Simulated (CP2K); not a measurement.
Consider oxalic acid at its PBE geometry (Å).

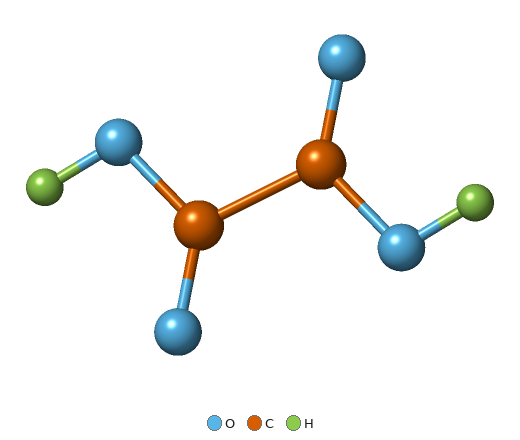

The molecule (oxygen blue, carbon orange, hydrogen green).

```xyz
8

O    -0.9987    0.9050   -1.1730
C    -0.7358    0.2545   -0.0056
O    -1.5363    0.0936    0.8957
C     0.7356   -0.2545    0.0059
O     0.9990   -0.9051    1.1730
O     1.5358   -0.0934   -0.8956
H    -1.9358    1.1869   -1.1087
H     1.9361   -1.1870    1.1082
```

Method: CP2K XAS_TDP, all-electron GAPW, PBEh(45%), aug-cc-pVDZ, TDA, no relativity.

**Question.** Where do the C K-edge lines lie, and how strong are they?

Leading lines: C2 283.16 eV. The leading line of an atom is its first one with 35 % of the strongest within 2.5 eV of its lowest line over the strength cut. 

The first six lines of each atom with a strength over 0.0015:

| atom | energy (eV) | states | strength, one atom |
| --- | --- | --- | --- |
| C2 (bonded to C and 2 O), 2 alike | 283.16 | 1 | 0.0627 |
|  | 288.48 | 1 | 0.0224 |
|  | 288.69 | 1 | 0.0030 |
|  | 289.23 | 1 | 0.0100 |
|  | 290.37 | 1 | 0.0045 |
|  | 290.59 | 1 | 0.0135 |

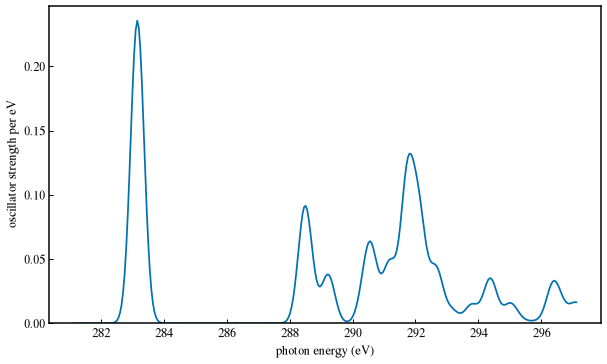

All atoms added, broadened by 0.5 eV.

Lines are vertical, at one geometry, with no vibrational structure. Without a correction of the core level, line positions, and the gaps between valence and Rydberg lines, follow the share of exact exchange. At this level such K lines come out 3 to 6 eV under measured ones. These values hold no scalar relativity, about 0.1 eV for C 1s. Rydberg lines, and the discretised continuum above threshold, depend on the basis and the box.

The run (CP2K, core-level spectrum, PBEh(45%), all-electron, C2H2O4, 8 atoms, basis aug-cc-pVDZ) took 28 s on 4 threads of Arm Neoverse V2, shared host.

[Banner, clock and machine lines of the logs are left out without a mark of their own.]

[Logs are printed without paths, hosts, clocks, repeated set-up lines and the standing remarks that a program may print on its own settings, such as how far it seeks lower states.]

[Hosts, paths, dates, database ids (printed as entryN), source tags and the programs' standing remarks are cut or masked in the printed files.]
